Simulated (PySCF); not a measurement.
# Excited-state calculation, with input and output: C$_{2}$H$_{12}$NPSi$_{2}$

The run: excited-state calculation of C$_{2}$H$_{12}$NPSi$_{2}$, SMILES CN[SiH2]P[SiH2]C. Method and program: TDA PBE0/STO-3G, vertical, IEF-PCM chloroform (non-equilibrium linear response), core orbitals frozen in the response (PySCF 2.14.0).

The geometry comes from this level: GFN2-xTB. It belongs to a series of runs on one base structure; here: solvent chloroform; PBE0/STO-3G; 12 states, TDA; guess atom; aux def2-qzvpp-jkfit.

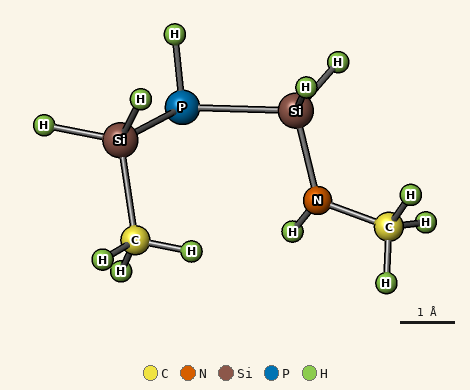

Fig. 1: The structure as given in the input (ball-and-stick view, seen at a tilt).

## Key numbers

| quantity | value |
| --- | --- |
| outcome | converged |
| total energy | −1045.814171 hartree |
| HOMO | −3.27 eV |
| LUMO | 6.17 eV |
| dipole moment | 0.35 D |
| mean polarisability | 55.66 a.u. |
| lowest singlet excitation | 8.16 eV |
| hardware | 1 CPU thread, shared host |
| wall time | 6.5 s |
| peak memory | 0.66 GiB |

## Remarks

Settings chosen away from the usual ones: solvent chloroform; PBE0/STO-3G; 12 states, TDA; guess atom; aux def2-qzvpp-jkfit.

## Input file
```
{"job": {"kind": "uv", "xc": "PBE0", "basis": "STO-3G", "solvent": "chloroform", "nstates": 12, "ntriplets": 2, "tda": true, "scf": {"guess": "atom", "aux": "def2-qzvpp-jkfit"}}, "charge": 0, "multiplicity": 1}
C     -2.707212     0.952767    -0.027072
N     -1.523923     0.294947    -0.523051
Si    -1.007355    -1.236089     0.052255
P      0.736969    -1.735312    -1.247418
Si     2.368548    -0.523661    -0.315547
C      2.065177     1.306851    -0.720209
H     -3.623351     0.581144    -0.498085
H     -2.781705     0.771985     1.042339
H     -2.641387     2.028449    -0.199123
H     -1.351909     0.510911    -1.494799
H     -1.963567    -2.351822    -0.069001
H     -0.708852    -1.051527     1.480006
H      1.040012    -2.892298    -0.565320
H      3.625407    -0.990798    -0.916157
H      2.456348    -0.704365     1.142172
H      2.879376     1.926126    -0.357721
H      1.985135     1.458307    -1.793239
H      1.143532     1.660702    -0.266448
```

The first line tells a small driver script what to run in PySCF; the rest is the geometry in Å.

Run as:
```bash
OMP_NUM_THREADS=1 python <driver script> task.json out
```

## Log
```
final grid: 133656 points
cycle   1  E = -1045.7498170842  dE = -1.400e+00  |g| = 4.250e-01  |ddm| = 5.569e+00
cycle   2  E = -1045.7763641941  dE = -2.655e-02  |g| = 3.414e-01  |ddm| = 1.185e+00
cycle   3  E = -1045.8137730734  dE = -3.741e-02  |g| = 3.393e-02  |ddm| = 5.344e-01
cycle   4  E = -1045.8141586967  dE = -3.856e-04  |g| = 5.634e-03  |ddm| = 6.173e-02
cycle   5  E = -1045.8141706384  dE = -1.194e-05  |g| = 1.418e-03  |ddm| = 1.202e-02
cycle   6  E = -1045.8141714524  dE = -8.140e-07  |g| = 2.350e-04  |ddm| = 3.166e-03
cycle   7  E = -1045.8141714768  dE = -2.441e-08  |g| = 2.304e-05  |ddm| = 4.859e-04
cycle   8  E = -1045.8141714770  dE = -1.892e-10  |g| = 9.891e-06  |ddm| = 5.585e-05
converged SCF energy = -1045.8141714770

Static polarisability (au): isotropic 55.662, principal 44.177 56.650 66.161

Singlet excitations
state   eV       nm        f      main configurations
  1   8.1576    152.0   0.02322   H->L 0.93
  2   8.7403    141.9   0.02190   H->L+1 0.89
  3   8.9974    137.8   0.10334   H-1->L 0.88
  4   9.4573    131.1   0.17442   H-1->L+1 0.89, H-2->L 0.09
  5  10.0286    123.6   0.03402   H->L+2 0.91
  6  10.8602    114.2   0.00266   H-1->L+2 0.80, H->L+3 0.12
  7  11.0245    112.5   0.01529   H->L+3 0.70, H-1->L+2 0.15
  8  11.2653    110.1   0.77049   H-2->L 0.60, H-1->L+3 0.19
  9  11.3479    109.3   0.10822   H->L+4 0.57, H->L+6 0.14, H->L+5 0.10
 10  11.5457    107.4   0.26392   H-1->L+3 0.71, H-2->L 0.10
 11  11.8470    104.7   0.02573   H-3->L 0.52, H-2->L+1 0.26
 12  11.9051    104.1   0.00928   H->L+5 0.29, H->L+6 0.25, H->L+4 0.20

Triplet excitations (Tamm-Dancoff, eV): 7.4296 7.7637
```

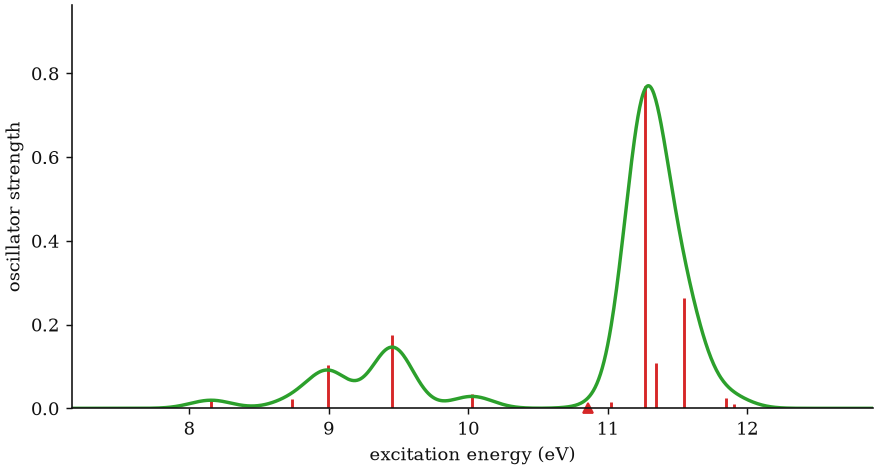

Fig. 2: Computed excitations as sticks (degenerate states added up, dark ones marked on the axis), with a Gaussian envelope of 0.35 eV full width at half maximum, scaled to the tallest. Of the 12 states the lowest lies at 8.16 eV (f = 0.023); the strongest line is at 11.27 eV, or 110 nm (f = 0.770).

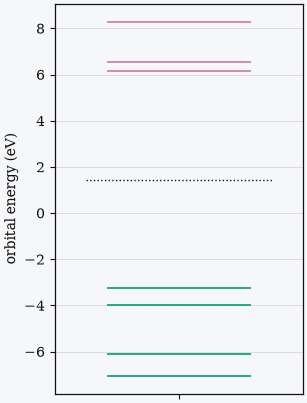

Fig. 3: Orbital energies near the frontier; the dotted line parts filled from empty levels, and levels within 0.02 eV of each other stand side by side. Highest filled −3.27 eV, lowest empty 6.17 eV, 9.44 eV apart.

Hardware used: one thread of Arm Neoverse V2. The machine was shared with other jobs.
